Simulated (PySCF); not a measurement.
# C$_{4}$H$_{8}$N$_{2}$Si: what the fields show

```xyz
15

C    -1.1061   -1.4395    0.3314
C    -0.8193    0.0026    0.1281
C    -1.6407    1.0889    0.1382
N    -0.9220    2.2262   -0.1005
C     0.3009    1.8334   -0.2505
N     0.4529    0.4788   -0.1253
Si    1.9386   -0.4335   -0.2599
H    -2.1682   -1.5762    0.5175
H    -0.5476   -1.8286    1.1829
H    -0.8277   -2.0173   -0.5500
H    -2.6990    1.1318    0.3010
H     1.1303    2.4804   -0.4530
H     2.9647    0.5669   -0.5300
H     1.7825   -1.3816   -1.3632
H     2.1564   -1.1241    1.0114
```

Geometry: GFN2-xTB.

The calculation used PBE0/def2-SVPD, SCF density, gas phase (PySCF).

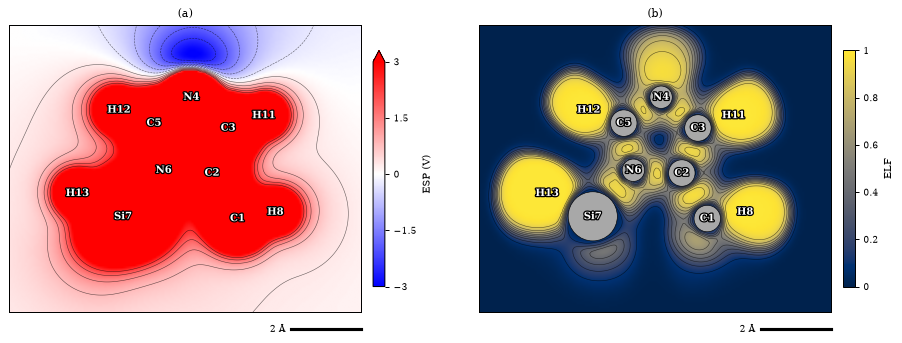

Figure 1. (a) molecular electrostatic potential; (b) ELF on the plane of atoms C1, C2 and C3. Grey discs cover the atomic cores in the ELF map.

### Describe what can be read from this map.

The plane passes through C, N, Si and H nuclei.
C–N (1.29 Å): the ELF peaks at about 0.90 between the atoms; localised, covalent bonding.
C–C (1.36 Å): the ELF peaks at about 0.95 between the atoms (localised, covalent bonding).
Si–N (1.75 Å): the ELF peaks at about 0.95 between the atoms; a polar covalent bond.
C–H (1.07 Å): the ELF climbs to about 1 towards the hydrogen, as it does in any bond to H (an ordinary covalent bond to hydrogen).
C–N (1.37 Å): the ELF peaks at about 0.90 between the atoms: localised, covalent bonding.
The ELF also peaks beside N4, away from the bonds: lone-pair regions.
In this plane, outside the dense part of the molecule, the potential is most negative (−3.0 V) near N4.

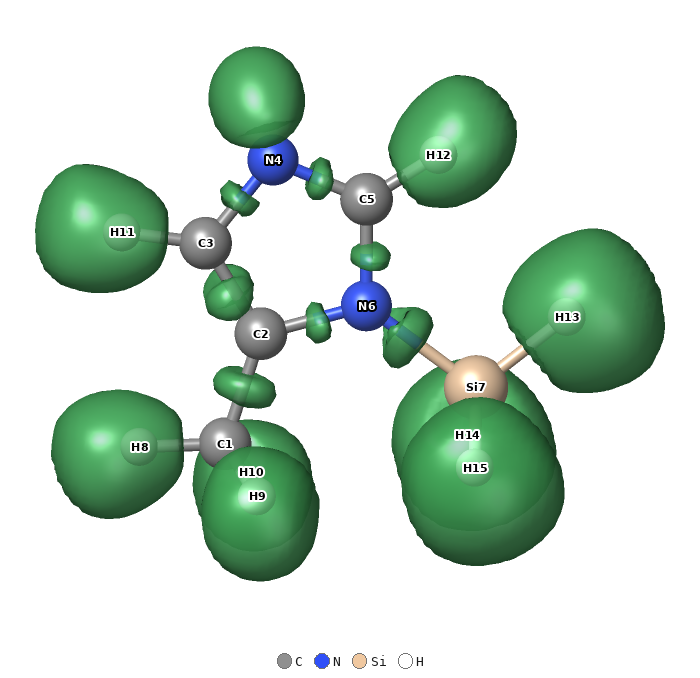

Figure 2. Isosurface of the ELF at 0.85 (green), seen at a tilt. Only the valence region is drawn (cores and ρ < 0.01 e/Å³ removed).

### Identify the bonds, lone pairs and shells in this picture.

The surface consists of two regions between bonded C–C atoms (shared pairs), four regions between bonded C–N atoms (shared pairs), one region between bonded N–Si atoms (shared pairs), eight regions around hydrogen nuclei and one lobe on N, pointing away from the bonds (lone pairs).

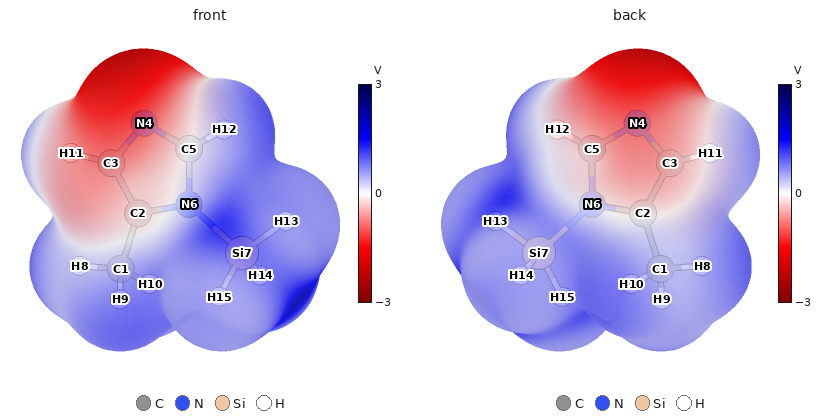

Figure 3. The molecular electrostatic potential painted on the density surface at 0.002 e/bohr³, seen from the front and from behind; red is negative and blue positive.

### Where is the surface potential most negative and most positive?

The most negative region (about −2.2 V) lies over N4, the most positive (about +1.9 V) over Si7. N4 is a likely acceptor of a hydrogen bond.

Timing: the TDDFT PBE0/def2-SVPD run behind this (15 atoms in its input) took 54 s of wall time on one thread of Intel Xeon at 2.7 GHz, with a peak memory of 0.86 GiB. The host was shared with other jobs.
